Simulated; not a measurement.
**La on Ti(0001): change of the work function**

Wanted: Δφ(θ) for La/Ti(0001), starting from the top site.

Method: plane-wave DFT, PBE, built-in PAW.

### 1. Set-up

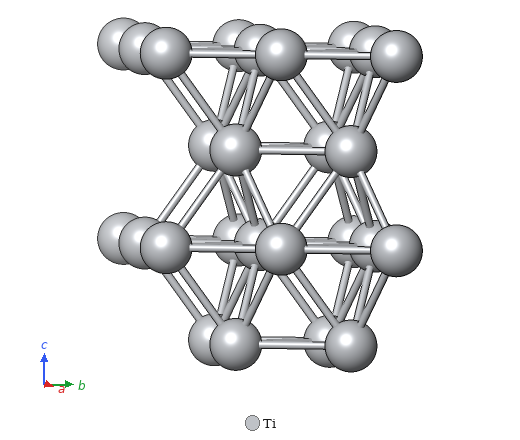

The cell as given, from the side, with the c axis up (titanium light grey). 2×2×1 cells are drawn. Some periodic images of atoms are drawn too.

The cell holds 4 atoms: 4 Ti. Its edges and angles: a = 2.950 Å, b = 2.950 Å, c = 25.027 Å, α = 90.0°, β = 90.0°, γ = 60.0°. Vacuum lies along c.

### 2. The clean slab

The bare slab comes first, as the zero from which every change is counted. The two lowest layers are held at bulk places and the upper ones relax. The dipole correction removes the false field that a one-sided slab makes across the periodic vacuum, so each face gets a flat vacuum level of its own.

Contents of input.yaml:

```yaml
crystal:
  lattice:
    - [2.95, 0.0, 0.0]
    - [1.475, 2.5547749412, 0.0]
    - [0.0, 0.0, 25.0269]
  atoms:
    - { symbol: Ti, position: [0.6666666667, 0.6666666667, 0.3596130564] }
    - { symbol: Ti, position: [0.0, 0.0, 0.4532043521] }
    - { symbol: Ti, position: [0.6666666667, 0.6666666667, 0.5467956479] }
    - { symbol: Ti, position: [0.0, 0.0, 0.6403869436] }
kpoints:
  mp_grid: { grid: [12, 12, 1] }
hamiltonian:
  xc: pbe
scf:
  occupations: { method: fermi_dirac, width: 0.1 }
  convergence: { dr2_threshold: 1.0e-08 }
efield:
  axis: 3
  dipole_correction: true
  ramp_position: 0.97
  ramp_width: 0.06
relax:
  f_tol: 0.02
  max_steps: 60
  constraints: [{ sites: [0, 1] }]
output:
  write_potential: true
  write_density: true
  volumetric_format: npy
```

Run with:

```sh
$ dft run input.yaml --threads 4 --pin off --max-ram 12288MiB --backend cpu --events-out ev --progress --plain --runs-dir out
```

Numbers of over 12 decimals in the logs are rounded to 6 here.

Log:

```text
Engine: dft, aarch64-unknown-linux-gnu
Pseudopotentials: kind: paw
Pseudopotential: Ti, paw, valence charge 12, recommended cutoff 420 eV (normal), Ti.paw
Functional definition: PBE
  parameter kappa = 0.804
  parameter beta = 0.066725
  exchange = pbe_x(kappa = kappa, mu = beta*pi^2/3)
  correlation = pbe_c(beta = beta)
Crystal: 4 atoms, lattice volume = 188.617 Å³
Basis set: ecut = 420 eV, 3611 PW (Γ), exchange–correlation on 40×40×360 points (8 copies of the dense FFT grid, shifted against one another)
Bands: 29, of which v1, the nominal top of the filled ones, is band 24 counted from 1 (23 counted from 0)
Symmetry: 6 space group operations
k-points: 19 of 144 (time reversal used)
Non-local potential: Ti, projectors of the file, l = 0: 3, l = 1: 2, l = 2: 3, l = 3: 1
PAW form: soft (Blöchl's): semilocal exchange-correlation on the pseudo side does not see the compensation charge
PAW one-centre angular grid: Ti, 590 points (default); XC on 64 Gauss nodes
Initial density: superposition of atomic densities (neutral atoms: chi_scale 0, normalization atom), corrected by the library's trained network
Initial wavefunctions: pseudopotential atomic-orbital guess
Functional: x = pbe(κ = 0.804, μ = 0.219515), c = pbe(β = 0.066725)
SCF iter   1: F=—  HF=-9996.827743 eV  |F-HF|=—  |Δ(HF+E_count)|=         —  Δρ=6.22e-3  dr2=3.89e-1  ethr=1.77e-3  p=0.000 e·Å  D=5.72e-14 V/Å  ΔV_dip=-0.00 eV  dr2_dipole=9.47e-6  V_vac-E_F(+/−)=4.09/4.09 eV  ⟨swp⟩=7.0  Hψ=5629  notcnv=0
efield: sawtooth ramp at fractional position 0.9700 (set: `efield.ramp_position`, or a place that a band, a saddle search or an elastic batch's reference lends), width 0.0600; the density the first Hamiltonian is built on has a dipole p = 0.000 e·Å; the dipole correction subtracts the counter field D = 5.72e-14 V/Å, which shifts the + side's vacuum level by -0.00 eV against the − side's; the planar-averaged density in the ramp window peaks in size at 3.0e-5 e/Å³
automatic band count: the SCF goes on with 34 bands, as 29 were too few: the levels above may hold too much charge
preconditioner: auto → LDOS  [metal: Δε(μ)=0.033 eV  Ē_g=2.762 eV  σ=0.100 eV  W_gap=0.08  n_scr=16 (ndim 8)  ℏωp=10.8 eV  f_vac=0.550  D(μ)=8.41/eV (n_scr^D=88)  β→1.0]
SCF iter   2: F=—  HF=-9996.820567 eV  |F-HF|=—  |Δ(HF+E_count)|=   7.18e-3  Δρ=2.07e-3  dr2=1.66e-2  ethr=8.11e-4  p=-0.000 e·Å  D=-3.83e-5 V/Å  ΔV_dip=0.00 eV  dr2_dipole=2.48e-6  V_vac-E_F(+/−)=4.36/4.36 eV  ⟨swp⟩=1.9  Hψ=850  notcnv=0
SCF iter   3: F=—  HF=-9996.820326 eV  |F-HF|=—  |Δ(HF+E_count)|=   2.41e-4  Δρ=7.15e-4  dr2=2.59e-3  ethr=3.45e-5  p=-0.000 e·Å  D=-4.47e-5 V/Å  ΔV_dip=0.00 eV  dr2_dipole=9.93e-8  V_vac-E_F(+/−)=4.36/4.36 eV  ⟨swp⟩=2.1  Hψ=828  notcnv=0
SCF iter   4: F=—  HF=-9996.820200 eV  |F-HF|=—  |Δ(HF+E_count)|=   1.26e-4  Δρ=1.83e-4  dr2=7.43e-5  ethr=5.40e-6  p=-0.000 e·Å  D=-7.23e-6 V/Å  ΔV_dip=0.00 eV  dr2_dipole=6.13e-7  V_vac-E_F(+/−)=4.39/4.39 eV  ⟨swp⟩=2.0  Hψ=788  notcnv=0
SCF iter   5: F=—  HF=-9996.820291 eV  |F-HF|=—  |Δ(HF+E_count)|=   9.13e-5  Δρ=1.05e-4  dr2=4.27e-5  ethr=1.55e-7  p=-0.000 e·Å  D=-6.02e-6 V/Å  ΔV_dip=0.00 eV  dr2_dipole=2.24e-9  V_vac-E_F(+/−)=4.40/4.40 eV  ⟨swp⟩=3.4  Hψ=1270  notcnv=0
SCF iter   6: F=—  HF=-9996.820298 eV  |F-HF|=—  |Δ(HF+E_count)|=   7.56e-6  Δρ=3.45e-5  dr2=6.91e-6  ethr=8.90e-8  p=0.000 e·Å  D=5.34e-6 V/Å  ΔV_dip=-0.00 eV  dr2_dipole=8.72e-12  V_vac-E_F(+/−)=4.41/4.41 eV  ⟨swp⟩=2.2  Hψ=859  notcnv=0
SCF iter   7: F=—  HF=-9996.820326 eV  |F-HF|=—  |Δ(HF+E_count)|=   2.71e-5  Δρ=9.74e-6  dr2=2.31e-7  ethr=1.44e-8  p=0.000 e·Å  D=4.34e-6 V/Å  ΔV_dip=-0.00 eV  dr2_dipole=2.28e-10  V_vac-E_F(+/−)=4.41/4.41 eV  ⟨swp⟩=1.5  Hψ=670  notcnv=0
SCF iter   8: F=—  HF=-9996.820326 eV  |F-HF|=—  |Δ(HF+E_count)|=   3.11e-7  Δρ=4.96e-6  dr2=7.06e-8  ethr=4.82e-10  p=0.000 e·Å  D=3.41e-6 V/Å  ΔV_dip=-0.00 eV  dr2_dipole=1.64e-11  V_vac-E_F(+/−)=4.41/4.41 eV  ⟨swp⟩=3.0  Hψ=1250  notcnv=0
SCF iter   9: F=-9996.820326 eV  HF=-9996.820326 eV  |F-HF|=4.71e-9  |Δ(HF+E_count)|=   1.10e-8  Δρ=1.31e-6  dr2=3.15e-9  ethr=2.08e-11  p=0.000 e·Å  D=1.86e-6 V/Å  ΔV_dip=-0.00 eV  dr2_dipole=2.32e-11  V_vac-E_F(+/−)=4.41/4.41 eV  ⟨swp⟩=7.9  Hψ=4137  notcnv=0
SCF 1 converged in 9 iterations: F = -9996.820326 eV  dr2 = 3.15e-9
  greatest PAW one-centre occupation: 0.999 electrons in one spin orbital (limit 2), on the Ti atom at site 2 (counted from 0), in its partial waves of l = 0
relax step   1: F+E_penalty+E_count = -9996.82032589 eV  Δ(F+E_penalty+E_count) = +0.000e0 eV  max|allowed force component| = 6.136e-1 eV/Å  Δτ_max = 0.0000 Å  (9 SCF iters, accepted)
Bands: 34, of which v1, the nominal top of the filled ones, is band 24 counted from 1 (23 counted from 0)
Initial density: handed on by an earlier stage of this run
Initial wavefunctions: those handed on with the density
SCF iter   1: F=—  HF=-9997.020720 eV  |F-HF|=—  |Δ(HF+E_count)|=         —  Δρ=1.54e-2  dr2=3.23e0  ethr=3.10e-3  p=0.000 e·Å  D=6.86e-7 V/Å  ΔV_dip=-0.00 eV  dr2_dipole=2.03e-1  V_vac-E_F(+/−)=4.45/4.45 eV  ⟨swp⟩=4.8  Hψ=1854  notcnv=0
efield: sawtooth ramp at fractional position 0.9700 (set: `efield.ramp_position`, or a place that a band, a saddle search or an elastic batch's reference lends), width 0.0600; the density the first Hamiltonian is built on has a dipole p = 0.000 e·Å; the dipole correction subtracts the counter field D = 6.86e-7 V/Å, which shifts the + side's vacuum level by -0.00 eV against the − side's; the planar-averaged density in the ramp window peaks in size at 8.7e-6 e/Å³
preconditioner: auto → LDOS  [metal: Δε(μ)=0.006 eV  Ē_g=2.864 eV  σ=0.100 eV  W_gap=0.02  n_scr=16 (ndim 8)  ℏωp=10.8 eV  f_vac=0.560  D(μ)=7.32/eV (n_scr^D=62)  β→1.0]
SCF iter   2: F=—  HF=-9996.896706 eV  |F-HF|=—  |Δ(HF+E_count)|=   1.24e-1  Δρ=7.26e-3  dr2=5.18e-1  ethr=3.10e-3  p=0.018 e·Å  D=1.74e-2 V/Å  ΔV_dip=-0.44 eV  dr2_dipole=8.81e-2  V_vac-E_F(+/−)=4.00/4.43 eV  ⟨swp⟩=2.1  Hψ=1128  notcnv=0
SCF iter   3: F=—  HF=-9996.864920 eV  |F-HF|=—  |Δ(HF+E_count)|=   3.18e-2  Δρ=2.42e-3  dr2=6.44e-2  ethr=1.08e-3  p=0.007 e·Å  D=6.93e-3 V/Å  ΔV_dip=-0.17 eV  dr2_dipole=1.04e-2  V_vac-E_F(+/−)=4.26/4.43 eV  ⟨swp⟩=2.1  Hψ=988  notcnv=0
SCF iter   4: F=—  HF=-9996.859779 eV  |F-HF|=—  |Δ(HF+E_count)|=   5.14e-3  Δρ=9.85e-4  dr2=8.07e-3  ethr=1.34e-4  p=0.007 e·Å  D=6.69e-3 V/Å  ΔV_dip=-0.17 eV  dr2_dipole=2.47e-3  V_vac-E_F(+/−)=4.26/4.43 eV  ⟨swp⟩=2.1  Hψ=974  notcnv=0
SCF iter   5: F=—  HF=-9996.859578 eV  |F-HF|=—  |Δ(HF+E_count)|=   2.01e-4  Δρ=1.72e-4  dr2=9.56e-5  ethr=1.68e-5  p=0.006 e·Å  D=5.68e-3 V/Å  ΔV_dip=-0.14 eV  dr2_dipole=1.68e-5  V_vac-E_F(+/−)=4.29/4.43 eV  ⟨swp⟩=1.9  Hψ=759  notcnv=0
SCF iter   6: F=—  HF=-9996.859605 eV  |F-HF|=—  |Δ(HF+E_count)|=   2.67e-5  Δρ=9.00e-5  dr2=6.59e-5  ethr=1.99e-7  p=0.005 e·Å  D=5.13e-3 V/Å  ΔV_dip=-0.13 eV  dr2_dipole=5.10e-6  V_vac-E_F(+/−)=4.30/4.43 eV  ⟨swp⟩=2.3  Hψ=888  notcnv=0
SCF iter   7: F=—  HF=-9996.859609 eV  |F-HF|=—  |Δ(HF+E_count)|=   4.29e-6  Δρ=5.04e-5  dr2=8.15e-6  ethr=1.37e-7  p=0.005 e·Å  D=4.68e-3 V/Å  ΔV_dip=-0.12 eV  dr2_dipole=1.86e-6  V_vac-E_F(+/−)=4.31/4.43 eV  ⟨swp⟩=1.7  Hψ=678  notcnv=0
SCF iter   8: F=—  HF=-9996.859637 eV  |F-HF|=—  |Δ(HF+E_count)|=   2.81e-5  Δρ=1.65e-5  dr2=1.25e-6  ethr=1.70e-8  p=0.005 e·Å  D=4.37e-3 V/Å  ΔV_dip=-0.11 eV  dr2_dipole=3.65e-8  V_vac-E_F(+/−)=4.32/4.43 eV  ⟨swp⟩=2.5  Hψ=1020  notcnv=0
SCF iter   9: F=—  HF=-9996.859637 eV  |F-HF|=—  |Δ(HF+E_count)|=   1.31e-7  Δρ=6.35e-6  dr2=1.44e-7  ethr=2.60e-9  p=0.004 e·Å  D=4.27e-3 V/Å  ΔV_dip=-0.11 eV  dr2_dipole=6.38e-9  V_vac-E_F(+/−)=4.32/4.43 eV  ⟨swp⟩=2.1  Hψ=812  notcnv=0
SCF iter  10: F=—  HF=-9996.859637 eV  |F-HF|=—  |Δ(HF+E_count)|=   2.22e-8  Δρ=1.76e-6  dr2=1.75e-8  ethr=3.00e-10  p=0.004 e·Å  D=4.25e-3 V/Å  ΔV_dip=-0.11 eV  dr2_dipole=1.64e-9  V_vac-E_F(+/−)=4.32/4.43 eV  ⟨swp⟩=2.6  Hψ=940  notcnv=0
SCF iter  11: F=-9996.859637 eV  HF=-9996.859637 eV  |F-HF|=6.80e-10  |Δ(HF+E_count)|=   7.38e-9  Δρ=6.03e-7  dr2=2.38e-9  ethr=2.08e-11  p=0.004 e·Å  D=4.24e-3 V/Å  ΔV_dip=-0.11 eV  dr2_dipole=4.72e-10  V_vac-E_F(+/−)=4.32/4.43 eV  ⟨swp⟩=9.3  Hψ=3723  notcnv=0
SCF 2 converged in 11 iterations: F = -9996.859637 eV  dr2 = 2.38e-9
  greatest PAW one-centre occupation: 0.999 electrons in one spin orbital (limit 2), on the Ti atom at site 1 (counted from 0), in its partial waves of l = 0
relax step   2: F+E_penalty+E_count = -9996.85963748 eV  Δ(F+E_penalty+E_count) = -3.931e-2 eV  max|allowed force component| = 4.318e-1 eV/Å  Δτ_max = 0.1956 Å  (11 SCF iters, accepted)
iter 1 solved again at ethr=1.59e-3 eV; its pass at ethr=3.10e-3 eV (dr2=7.66e-1 eV) is discarded
SCF iter   1: F=—  HF=-9996.908496 eV  |F-HF|=—  |Δ(HF+E_count)|=         —  Δρ=7.69e-3  dr2=8.62e-1  ethr=1.59e-3  p=0.004 e·Å  D=4.24e-3 V/Å  ΔV_dip=-0.11 eV  dr2_dipole=4.10e-2  V_vac-E_F(+/−)=4.31/4.42 eV  ⟨swp⟩=1.0  Hψ=2302  notcnv=0
efield: sawtooth ramp at fractional position 0.9700 (set: `efield.ramp_position`, or a place that a band, a saddle search or an elastic batch's reference lends), width 0.0600; the density the first Hamiltonian is built on has a dipole p = 0.004 e·Å; the dipole correction subtracts the counter field D = 4.24e-3 V/Å, which shifts the + side's vacuum level by -0.11 eV against the − side's; the planar-averaged density in the ramp window peaks in size at 7.3e-6 e/Å³
preconditioner: auto → LDOS  [metal: Δε(μ)=0.012 eV  Ē_g=2.791 eV  σ=0.100 eV  W_gap=0.03  n_scr=16 (ndim 8)  ℏωp=10.8 eV  f_vac=0.555  D(μ)=7.84/eV (n_scr^D=74)  β→1.0]
SCF iter   2: F=—  HF=-9996.881427 eV  |F-HF|=—  |Δ(HF+E_count)|=   2.71e-2  Δρ=3.90e-3  dr2=1.36e-1  ethr=1.59e-3  p=-0.001 e·Å  D=-1.03e-3 V/Å  ΔV_dip=0.03 eV  dr2_dipole=2.98e-5  V_vac-E_F(+/−)=4.46/4.44 eV  ⟨swp⟩=2.1  Hψ=803  notcnv=0
SCF iter   3: F=—  HF=-9996.876840 eV  |F-HF|=—  |Δ(HF+E_count)|=   4.59e-3  Δρ=1.02e-3  dr2=7.96e-3  ethr=2.84e-4  p=0.001 e·Å  D=1.33e-3 V/Å  ΔV_dip=-0.03 eV  dr2_dipole=4.47e-4  V_vac-E_F(+/−)=4.39/4.43 eV  ⟨swp⟩=2.0  Hψ=893  notcnv=0
SCF iter   4: F=—  HF=-9996.876296 eV  |F-HF|=—  |Δ(HF+E_count)|=   5.45e-4  Δρ=2.15e-4  dr2=1.88e-4  ethr=1.66e-5  p=0.001 e·Å  D=1.32e-3 V/Å  ΔV_dip=-0.03 eV  dr2_dipole=4.33e-5  V_vac-E_F(+/−)=4.39/4.43 eV  ⟨swp⟩=2.0  Hψ=779  notcnv=0
SCF iter   5: F=—  HF=-9996.876318 eV  |F-HF|=—  |Δ(HF+E_count)|=   2.22e-5  Δρ=8.59e-5  dr2=4.19e-5  ethr=3.92e-7  p=0.002 e·Å  D=1.54e-3 V/Å  ΔV_dip=-0.04 eV  dr2_dipole=6.00e-6  V_vac-E_F(+/−)=4.39/4.42 eV  ⟨swp⟩=2.3  Hψ=960  notcnv=0
SCF iter   6: F=—  HF=-9996.876352 eV  |F-HF|=—  |Δ(HF+E_count)|=   3.46e-5  Δρ=3.19e-5  dr2=6.27e-6  ethr=8.73e-8  p=0.002 e·Å  D=1.75e-3 V/Å  ΔV_dip=-0.04 eV  dr2_dipole=2.46e-7  V_vac-E_F(+/−)=4.38/4.42 eV  ⟨swp⟩=2.0  Hψ=797  notcnv=0
SCF iter   7: F=—  HF=-9996.876383 eV  |F-HF|=—  |Δ(HF+E_count)|=   3.10e-5  Δρ=1.32e-5  dr2=9.84e-7  ethr=1.31e-8  p=0.002 e·Å  D=1.88e-3 V/Å  ΔV_dip=-0.05 eV  dr2_dipole=1.32e-7  V_vac-E_F(+/−)=4.38/4.42 eV  ⟨swp⟩=2.1  Hψ=797  notcnv=0
SCF iter   8: F=—  HF=-9996.876384 eV  |F-HF|=—  |Δ(HF+E_count)|=   1.86e-7  Δρ=5.15e-6  dr2=2.27e-7  ethr=2.05e-9  p=0.002 e·Å  D=1.96e-3 V/Å  ΔV_dip=-0.05 eV  dr2_dipole=1.80e-8  V_vac-E_F(+/−)=4.37/4.42 eV  ⟨swp⟩=2.1  Hψ=827  notcnv=0
SCF iter   9: F=-9996.876384 eV  HF=-9996.876384 eV  |F-HF|=5.99e-9  |Δ(HF+E_count)|=   1.35e-8  Δρ=1.63e-6  dr2=7.70e-9  ethr=2.08e-11  p=0.002 e·Å  D=1.99e-3 V/Å  ΔV_dip=-0.05 eV  dr2_dipole=3.72e-10  V_vac-E_F(+/−)=4.37/4.42 eV  ⟨swp⟩=8.6  Hψ=4536  notcnv=0
SCF 3 converged in 9 iterations: F = -9996.876384 eV  dr2 = 7.70e-9
relax step   3: F+E_penalty+E_count = -9996.87638356 eV  Δ(F+E_penalty+E_count) = -1.675e-2 eV  max|allowed force component| = 1.190e-2 eV/Å  Δτ_max = 0.0899 Å  (9 SCF iters, accepted)
NSCF: frozen V_eff on 19 k-points
the band table was solved once a step of the walk had ended and its energy, with any forces and stress, was formed, with the checks that follow a solve (2893 applications of the Hamiltonian). They found nothing against the state; the energy, forces and stress were not computed again (output.eigenvalues in the input reference)
WARN: The input density's exchange-correlation potential varies sharply where the density is thin. Do not read a vacuum level from v_tot or v_xc, or from such a field of the output density. On a cell that repeats whose density bears no net charge and no dipole along the vacuum's axis use v_es (v_loc + v_h of the components); under efield.dipole_correction with no amplitude use v_es + v_field, which holds any external [...]
SCF converged after 9 iterations
Free energy (F): -9996.876384 eV
Harris-Foulkes:  -9996.876384 eV  (|F-HF|=5.99e-9)
Internal energy: -9996.623465 eV  (E = F + TS)
E sigma→0 (E₀):  -9996.749924 eV
Entropy (-TS):   -0.252919 eV (-63.230 meV/atom)
Fermi energy:    2.290332 eV
Dipole field:    D = 0.002018 V/Å  (p = 0.002103 e·Å, saw-weighted, corrected)
Work function:   Φ+ = 4.3729 eV   Φ− = 4.4234 eV
Levels:          The Fermi level and band energies are counted from a zero that moves with the ramp; work functions are not
--- Per-component energies (eV) ---
  E_band       = -1160.708078
  E_kinetic    = 1085.706682
  E_local      = -50168.130411  (includes V_loc(G=0)·N_el)
  E_nonlocal   = 34.277158
  E_hartree    = 24527.750938
  E_xc         = -386.964371
  E_vxc        = -483.802243  (∫ρ·V_xc dr)
  E_paw        = -4190.770098  (= ΣΔE_a)
  E_vpaw       = -684.249601  (= ΣTr[D̂ρ^β])
  E_aug_tail   = 0.000492  (compensation charges beyond the density's cutoff)
  E_efield     = 0.000002  (sawtooth field / dipole correction)
  E_vefield    = 0.000915  (∫n·V_field dr)
  E_ewald      = 19101.506143
  E_smearing   = -0.252919  (= −TS)
  E_closure    = -0.000000  (closes the sum)
  Σ components = -9996.876384   (vs F -9996.876384, Δ=0.00e0)
--- Forces (eV/Å), atoms counted from 1 ---
  atom   1  Ti     0.00000000     0.00000000     0.60717111
  atom   2  Ti    -0.00000000    -0.00000000    -0.58698447
  atom   3  Ti     0.00000000     0.00000000    -0.00824529
  atom   4  Ti     0.00000000    -0.00000000    -0.01190263
  max |Σ_I F_I| component: 3.87e-5 eV/Å
--- Band table (eV; the first three rows and the last of 19) ---
  k-point 0: bands = [... 20 lower, 2.0512, 2.2819, 2.7160, 2.7943, 2.9364, 2.9364, 3.0094, 3.0094, ... 6 higher]
  k-point 1: bands = [... 20 lower, 1.9894, 2.2496, 2.5399, 2.6448, 2.8456, 2.9373, 3.0405, 3.0898, ... 6 higher]
  k-point 2: bands = [... 20 lower, 1.7486, 2.0197, 2.1514, 2.4575, 2.5617, 2.7274, 3.0024, 3.2370, ... 6 higher]
  k-point 18: bands = [... 20 lower, 1.1279, 1.5089, 1.5929, 2.2386, 2.2466, 2.3803, 2.4174, 2.5706, ... 6 higher]
--- Relaxed structure (3 steps of the walk, 3 accepted, 0 SCFs on fresh bases) ---
  F+E_penalty+E_count = -9996.87638356 eV   max|allowed force component| = 1.190e-2 eV/Å
  atoms:
    - { symbol: Ti, position: [0.666667, 0.666667, 0.3596130564] }
    - { symbol: Ti, position: [0.0, 0.0, 0.4532043521] }
    - { symbol: Ti, position: [0.666667, 0.666667, 0.549513] }
    - { symbol: Ti, position: [0, 0, 0.636167] }
```

Wall time 8.5 s (4 threads of Arm Neoverse V2, shared host); peak memory 0.5 GiB; 32 s of CPU time.

Relaxation path:

```tsv
step	energy less that of the first step (eV)	largest force component (eV/Å)
1	0.0000	0.6136
2	-0.0393	0.4318
3	-0.0561	0.0119
```

The run keeps the 6 symmetry operations that it works with, so distortions that break them were not tested.

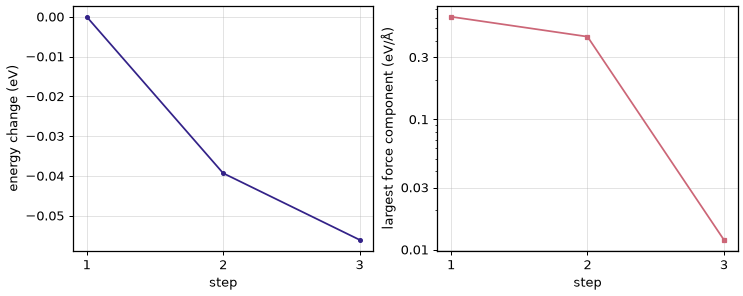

Energy and largest force along the relaxation.

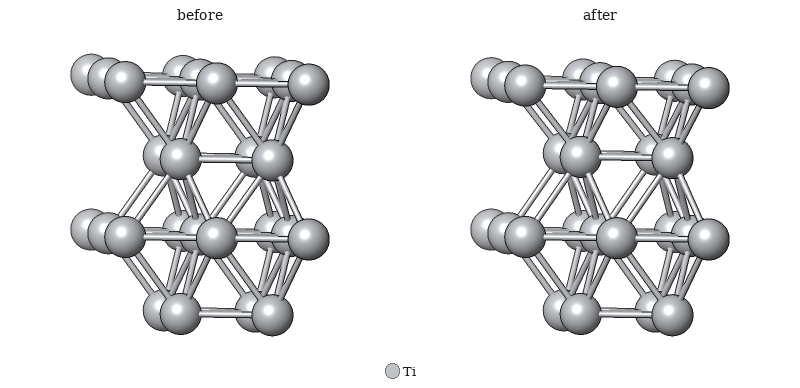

The structure before and after the relaxation, drawn at the same scale.

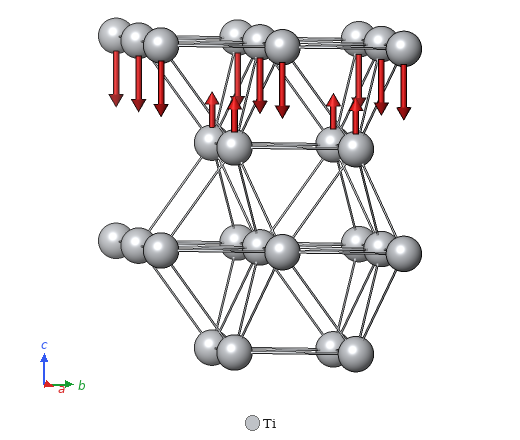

Displacements in the relaxation, exaggerated; the longest in the cell stands for 0.11 Å. 2×2×1 cells are drawn. Some periodic images of atoms are drawn too.

The atoms that moved most (Å):

```tsv
atom	dx	dy	dz	length
Ti4	0.000	0.000	-0.106	0.106
Ti3	0.000	0.000	0.068	0.068
```

The relaxed structure:

```xyz
4
Lattice="2.9500 0.0000 0.0000 1.4750 2.5548 0.0000 0.0000 0.0000 25.0269" Properties=species:S:1:pos:R:3
Ti    2.9500    1.7032    9.0000
Ti    0.0000    0.0000   11.3423
Ti    2.9500    1.7032   13.7526
Ti    0.0000    0.0000   15.9213
```

Numbers from this step:

| Quantity | Value |
| --- | --- |
| energy at zero smearing | -9996.7499 eV |
| work function, upper face | 4.373 eV |
| work function, lower face | 4.423 eV |
| dipole along the normal | 0.002103 e·Å |
| step between the vacuum levels | -0.05050 eV |

Running mean over 2.342 Å of the planar mean; the ramp of the sawtooth is left out. The electron's electrostatic potential energy less the Fermi level by z:

```tsv
z (Å)	electron's electrostatic potential energy less the Fermi level (eV)
4	4.42
6	4.24
8	-3.13
10	-6.59
12	-6.38
14	-6.94
16	-6.81
18	3.07
20	4.36
```

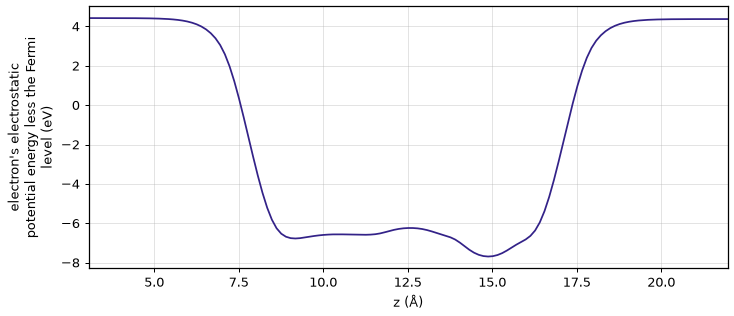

Electron's electrostatic potential energy less the Fermi level against z.

The relaxation took 3 steps and lowered the energy by 0.056 eV; the largest force on the free atoms ends at 0.012 eV/Å.

The work function of the upper face is 4.37 eV.

(Part 1 of 5 ends here.)

[Logs are printed without paths, hosts, clocks, repeated set-up lines and the standing remarks that a program may print on its own settings, such as how far it seeks lower states.]

[Hosts, paths, dates, database ids (printed as entryN), source tags and the programs' standing remarks are cut or masked in the printed files.]

[Maps of the electrostatic potential energy from the program leave out the sawtooth potential of an applied field or a dipole correction, so their vacuum need not be flat; planar profiles and work functions include it.]
